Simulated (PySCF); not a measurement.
# Run report: C5H5P3, excited-state calculation

- system: C5H5P3
- method: TDDFT CAM-B3LYP/def2-SVPD, vertical, gas phase, core orbitals frozen in the response (PySCF 2.14.0)

The geometry comes from this level: GFN2-xTB.

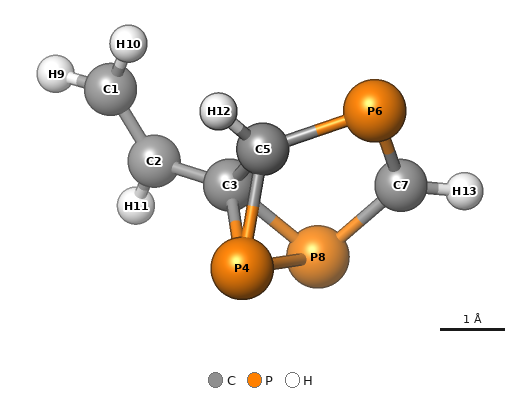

**Figure 1.** The input geometry (ball-and-stick view, seen at a tilt; atoms are numbered from 1 in the order of the input).

**Input**
```
{"job": {"kind": "uv", "xc": "CAM-B3LYP", "basis": "def2-SVPD", "nstates": 8, "ntriplets": 3}, "charge": 0, "multiplicity": 1}
C     -2.053907     0.513284    -1.008698
C     -1.508537    -0.361290    -0.172060
C     -0.172546    -0.242731     0.371622
P      0.364591     0.209783     2.101699
C      0.732998     0.941623     0.395552
P      2.406911     0.666694    -0.347318
C      2.406310    -0.940835     0.132498
P      0.937699    -1.596974     0.985528
H     -3.043758     0.369947    -1.403739
H     -1.528670     1.396160    -1.332044
H     -2.046043    -1.254855     0.122437
H      0.280924     1.916756     0.217204
H      3.219639    -1.617075    -0.080408
```

The first line tells a small driver script what to run in PySCF; the rest is the geometry in Å.

Hardware: 1 CPU thread, shared host.

Launch command:
```bash
OMP_NUM_THREADS=1 python <driver script> task.json out
```

**Log**
```
coarse grid: 13408 points
cycle   1  E = -1216.7850906189  dE =  1.562e+00  |g| = 2.872e-01  |ddm| = 7.823e+00
cycle   2  E = -1216.7968836223  dE = -1.179e-02  |g| = 2.456e-01  |ddm| = 1.316e+00
cycle   3  E = -1216.8123016154  dE = -1.542e-02  |g| = 7.270e-02  |ddm| = 6.315e-01
cycle   4  E = -1216.8135804368  dE = -1.279e-03  |g| = 3.671e-02  |ddm| = 2.041e-01
cycle   5  E = -1216.8139818257  dE = -4.014e-04  |g| = 8.142e-03  |ddm| = 9.939e-02
cycle   6  E = -1216.8140036196  dE = -2.179e-05  |g| = 3.146e-03  |ddm| = 2.738e-02
cycle   7  E = -1216.8140073717  dE = -3.752e-06  |g| = 7.982e-04  |ddm| = 9.674e-03
final grid: 118680 points
cycle   8  E = -1216.9696754004  dE = -2.645e-05  |g| = 2.507e-03  |ddm| = 8.964e-02
cycle   9  E = -1216.9696750685  dE =  3.319e-07  |g| = 2.890e-03  |ddm| = 1.396e-02
cycle  10  E = -1216.9696772703  dE = -2.202e-06  |g| = 5.045e-04  |ddm| = 6.971e-03
cycle  11  E = -1216.9696773409  dE = -7.054e-08  |g| = 1.937e-04  |ddm| = 1.544e-03
cycle  12  E = -1216.9696773535  dE = -1.265e-08  |g| = 5.394e-05  |ddm| = 6.586e-04
cycle  13  E = -1216.9696773546  dE = -1.140e-09  |g| = 2.583e-05  |ddm| = 2.091e-04
cycle  14  E = -1216.9696773550  dE = -3.779e-10  |g| = 1.127e-05  |ddm| = 1.079e-04
```

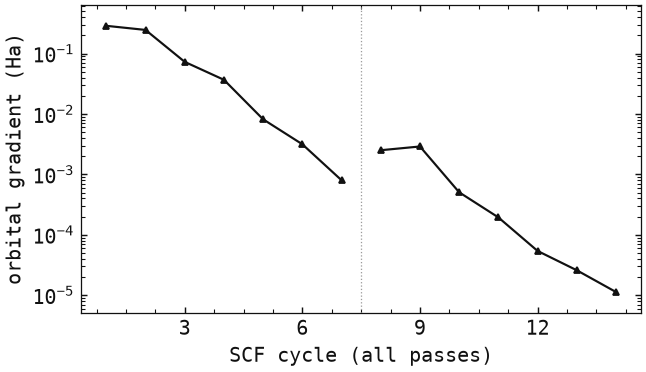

**Figure 2.** Convergence of the self-consistent field: orbital gradient against the SCF cycle. The dotted line marks the change from a coarse to the final integration grid. The first 7 cycles use a coarse grid, the final grid takes over at cycle 8, and the field converges after 14 cycles in all.

```
converged SCF energy = -1216.9696773550

Static polarisability (au): isotropic 124.308, principal 108.614 125.945 138.364

Singlet excitations
state   eV       nm        f      main configurations
  1   3.2160    385.5   0.00779   H->L 0.89
  2   3.6684    338.0   0.01450   H-1->L 0.82
  3   4.2611    291.0   0.00312   H-2->L 0.87
  4   4.5224    274.2   0.02070   H->L+1 0.91
  5   5.1734    239.7   0.14932   H-1->L+1 0.85
  6   5.4898    225.8   0.00350   H-3->L 0.56, H->L+2 0.14, H-1->L+2 0.12
  7   5.6068    221.1   0.02490   H->L+2 0.67, H-3->L 0.14, H-4->L 0.08
  8   5.7663    215.0   0.00650   H->L+3 0.50, H-4->L 0.18, H->L+4 0.14

Triplet excitations (Tamm-Dancoff, eV): 2.0296 3.1404 3.6395
```

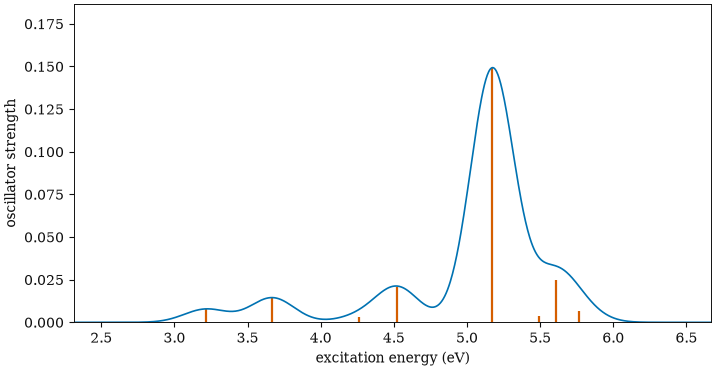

**Figure 3.** Computed excitations as sticks (degenerate states added up, dark ones marked on the axis), with a Gaussian envelope of 0.35 eV full width at half maximum, scaled to the tallest. Of the 8 states the lowest lies at 3.22 eV (f = 0.008); the strongest line is at 5.17 eV, or 240 nm (f = 0.149).

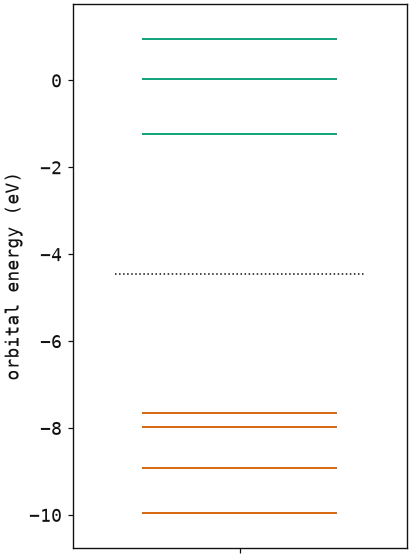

**Figure 4.** Orbital energies near the frontier; the dotted line parts filled from empty levels, and levels within 0.02 eV of each other stand side by side. Highest filled −7.65 eV, lowest empty −1.25 eV, 6.40 eV apart.

**Summary**

```tsv
quantity	value
outcome	converged
total energy	−1216.969677 hartree
HOMO	−7.65 eV
LUMO	−1.25 eV
dipole moment	0.60 D
mean polarisability	124.31 a.u.
lowest singlet excitation	3.22 eV
wall time	1.9 min
peak memory	0.99 GiB
```
